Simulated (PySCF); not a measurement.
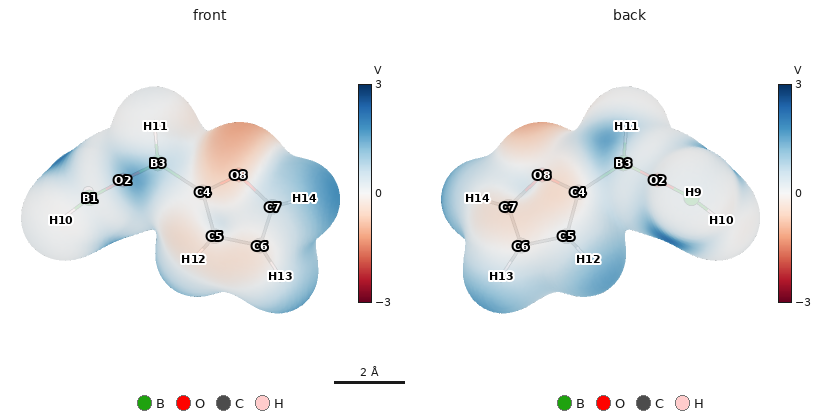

C4H6B2O2. The electrostatic potential painted on the density surface at 0.004 e/bohr³, seen from the front and from behind; the colour scale runs from red (negative) to blue (positive).

Geometry: GFN2-xTB.

Method: PBE0/pcSseg-1, SCF density, gas phase, non-relativistic (PySCF).

```xyz
14

B     3.0021   -0.7884    0.1285
O     2.0566    0.0815    0.2859
B     1.0850    0.9385    0.4321
C    -0.3786    0.5143    0.1130
C    -0.9034   -0.6810   -0.3287
C    -2.2965   -0.5053   -0.4491
C    -2.5347    0.7843   -0.0737
O    -1.3996    1.4005    0.2634
H     3.3093   -1.4867    1.0300
H     3.5518   -0.8706   -0.9137
H     1.3165    2.0323    0.8058
H    -0.3467   -1.5727   -0.5378
H    -3.0192   -1.2284   -0.7684
H    -3.4432    1.3513   -0.0094
```

### Describe the electrostatic potential map.

The most negative region (about −1.1 V) lies over O8, the most positive (about +2.1 V) over B1. O8 is a likely acceptor of a hydrogen bond.

### How polar is the molecule by this calculation?

Its dipole moment is 1.56 D.

The PBE0/pcSseg-1 NMR shielding run behind this (14 atoms in its input) needed 18 s of wall time on one thread of Intel Xeon 6975P-C, with a peak memory of 0.73 GiB. The host was shared with other jobs, which can slow a run.
